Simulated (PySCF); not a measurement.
## C8H17F: NMR shielding calculation

System: C8H17F, SMILES CC[C@@H](C)C[C@H](C)CF.
Method: GIAO CAM-B3LYP/6-31G* NMR shielding, non-relativistic, gas phase (PySCF 2.14.0).

The geometry comes from this level: GFN2-xTB. Figures and captions count atoms from 1; the log counts them from 0 in places.

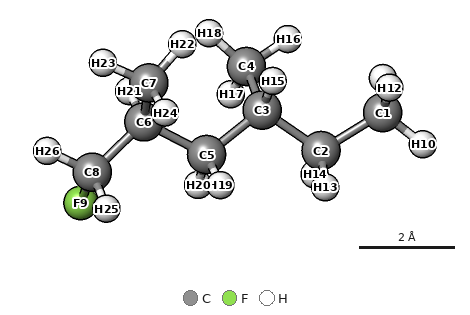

The structure (ball-and-stick view, seen at a tilt; atoms are numbered from 1 in the order of the input). Bond lengths as drawn: C–C 1.52 to 1.54 Å, C–F 1.38 Å and C–H 1.09 to 1.10 Å.

The input:
```
{"job": {"xc": "CAM-B3LYP", "basis": "6-31G*", "kind": "nmr", "pop": false}, "charge": 0, "multiplicity": 1}
C     -3.280882     0.495895    -0.533810
C     -1.959914    -0.150753    -0.935538
C     -0.829345     0.077832     0.077950
C     -1.076693    -0.711865     1.361063
C      0.503111    -0.315367    -0.573533
C      1.753835    -0.114091     0.290340
C      1.998107     1.353154     0.630543
C      2.972295    -0.664524    -0.450109
F      2.866194    -2.024511    -0.623228
H     -4.018743     0.359590    -1.321205
H     -3.678208     0.056140     0.377089
H     -3.149158     1.563551    -0.370326
H     -1.654515     0.263165    -1.899676
H     -2.106556    -1.224432    -1.071390
H     -0.806548     1.145663     0.319391
H     -2.068923    -0.506193     1.752981
H     -0.996607    -1.779676     1.168549
H     -0.357663    -0.443674     2.130729
H      0.626809     0.265170    -1.492315
H      0.450420    -1.370111    -0.854059
H      1.651444    -0.688638     1.215279
H      1.185627     1.746396     1.234061
H      2.922548     1.466833     1.192640
H      2.072452     1.947180    -0.277922
H      3.065338    -0.227887    -1.450261
H      3.894529    -0.496233     0.116029
```

The first line tells a small driver script what to run in PySCF; the rest is the geometry in Å.

Launch command:
```bash
OMP_NUM_THREADS=1 python <driver script> task.json out
```

The program's output:
```
coarse grid: 20320 points
cycle   1  E = -414.6804454511  dE =  1.008e+00  |g| = 6.107e-01  |ddm| = 4.159e+00
cycle   2  E = -414.6856916412  dE = -5.246e-03  |g| = 6.571e-01  |ddm| = 9.999e-01
cycle   3  E = -414.7593351529  dE = -7.364e-02  |g| = 6.087e-02  |ddm| = 5.108e-01
cycle   4  E = -414.7599111979  dE = -5.760e-04  |g| = 3.025e-02  |ddm| = 6.930e-02
cycle   5  E = -414.7601238719  dE = -2.127e-04  |g| = 3.023e-03  |ddm| = 3.060e-02
cycle   6  E = -414.7601259565  dE = -2.085e-06  |g| = 9.694e-04  |ddm| = 3.975e-03
final grid: 192592 points
cycle   7  E = -414.7037730117  dE = -3.783e-05  |g| = 6.452e-03  |ddm| = 2.149e-02
cycle   8  E = -414.7037740518  dE = -1.040e-06  |g| = 6.590e-03  |ddm| = 1.239e-02
cycle   9  E = -414.7037832395  dE = -9.188e-06  |g| = 6.200e-04  |ddm| = 5.568e-03
cycle  10  E = -414.7037833017  dE = -6.222e-08  |g| = 2.075e-04  |ddm| = 6.069e-04
cycle  11  E = -414.7037833100  dE = -8.290e-09  |g| = 3.304e-05  |ddm| = 2.329e-04
cycle  12  E = -414.7037833102  dE = -2.725e-10  |g| = 1.179e-05  |ddm| = 4.919e-05
```

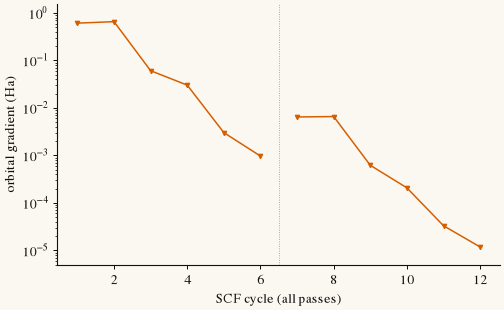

Convergence of the self-consistent field: orbital gradient against the SCF cycle. The dotted line marks the change from a coarse to the final integration grid. The first 6 cycles use a coarse grid, the final grid takes over at cycle 7, and the field converges after 12 cycles in all.

```
converged SCF energy = -414.7037833102

GIAO shielding tensors (ppm)
atom      isotropic    diamagn.    paramagn.     s11        s22        s33       span
  0 C      180.991     245.324     -64.332    167.941    180.881    194.152     26.211
  1 C      162.377     244.727     -82.351    149.347    156.575    181.209     31.862
  2 C      162.834     240.499     -77.664    154.103    161.083    173.317     19.214
  3 C      178.144     249.184     -71.039    164.466    176.434    193.533     29.067
  4 C      151.736     246.078     -94.342    127.944    156.192    171.072     43.128
  5 C      162.376     240.285     -77.908    151.142    165.680    170.306     19.164
  6 C      180.914     248.397     -67.483    167.788    179.521    195.432     27.644
  7 C      108.708     240.519    -131.811     73.439     97.970    154.714     81.275
  8 F      428.994     473.601     -44.606    391.242    432.173    463.568     72.326
  9 H       31.321      28.447       2.874     26.683     28.816     38.465     11.782
 10 H       31.171      30.015       1.155     26.308     30.988     36.217      9.909
 11 H       31.640      29.968       1.672     27.374     30.200     37.346      9.972
 12 H       30.896      31.956      -1.060     25.183     32.095     35.410     10.227
 13 H       31.143      31.799      -0.655     26.989     31.344     35.097      8.109
 14 H       30.754      33.476      -2.722     26.418     31.816     34.029      7.611
 15 H       31.112      32.221      -1.109     25.766     30.773     36.797     11.031
 16 H       32.080      32.276      -0.196     28.596     29.956     37.688      9.092
 17 H       31.236      32.375      -1.139     26.061     31.237     36.410     10.349
 18 H       31.343      33.858      -2.515     26.859     32.305     34.864      8.004
 19 H       30.436      33.173      -2.737     25.317     32.663     33.328      8.012
 20 H       30.232      31.681      -1.449     26.817     30.380     33.498      6.681
 21 H       31.129      31.834      -0.705     25.928     31.689     35.768      9.840
 22 H       31.740      30.305       1.435     27.300     29.171     38.748     11.448
 23 H       32.138      31.413       0.725     28.716     29.931     37.766      9.050
 24 H       28.131      29.005      -0.875     24.139     29.241     31.012      6.873
 25 H       27.740      28.012      -0.273     22.767     29.470     30.983      8.216
```

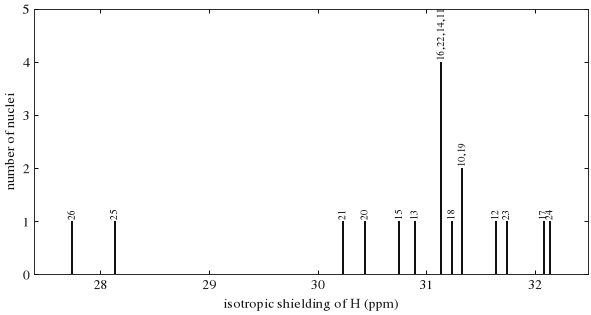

Isotropic shieldings of the hydrogen nuclei in this fixed geometry, labelled by atom number; shielding grows to the right, so chemical shift grows to the left. The least shielded is H26 (27.7 ppm), the most shielded H24 (32.1 ppm).

Summary:

```json
{"quantity": "outcome", "value": "converged"}
{"quantity": "total energy", "value": "−414.703783 hartree"}
{"quantity": "HOMO", "value": "−9.58 eV"}
{"quantity": "LUMO", "value": "3.46 eV"}
{"quantity": "dipole moment", "value": "1.61 D"}
{"quantity": "isotropic shielding, C", "value": "108.7 to 181.0 ppm"}
{"quantity": "isotropic shielding, F", "value": "429.0 ppm"}
{"quantity": "isotropic shielding, H", "value": "27.7 to 32.1 ppm"}
{"quantity": "hardware", "value": "1 CPU thread, shared host"}
{"quantity": "wall time", "value": "37 s"}
{"quantity": "peak memory", "value": "0.99 GiB"}
```

Hardware used: one thread of Arm Neoverse V1. The machine was shared with other jobs.
